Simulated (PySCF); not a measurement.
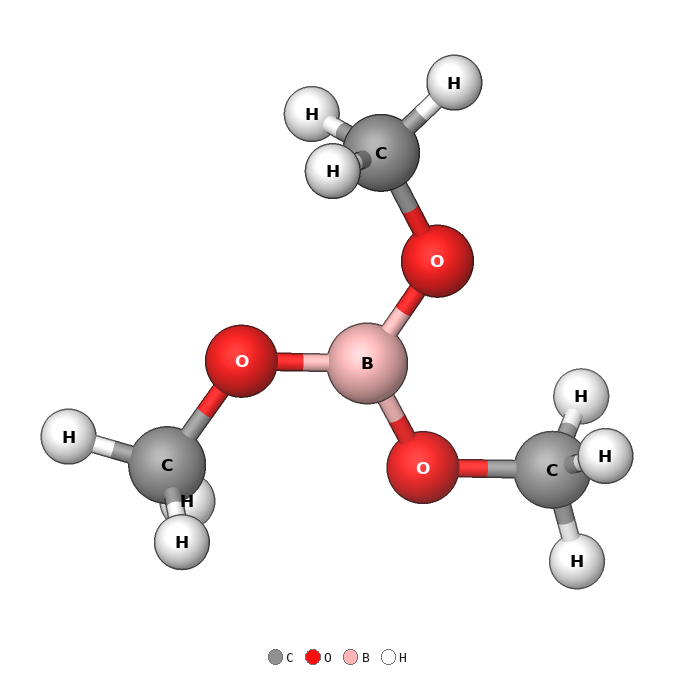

Computed geometry: PBE0-D3(BJ)/def2-SVP optimisation. No frequency run is at hand to confirm it as a minimum.

### Which formula does it have?

C3H9BO3, 16 atoms: 3 carbon, 9 hydrogen, 1 boron and 3 oxygen.

### Give a SMILES string for it.

COB(OC)OC

Run time: the PBE0-D3(BJ)/def2-SVP geometry optimisation behind this (16 atoms in its input) took 31 s on one thread (processor not recorded).
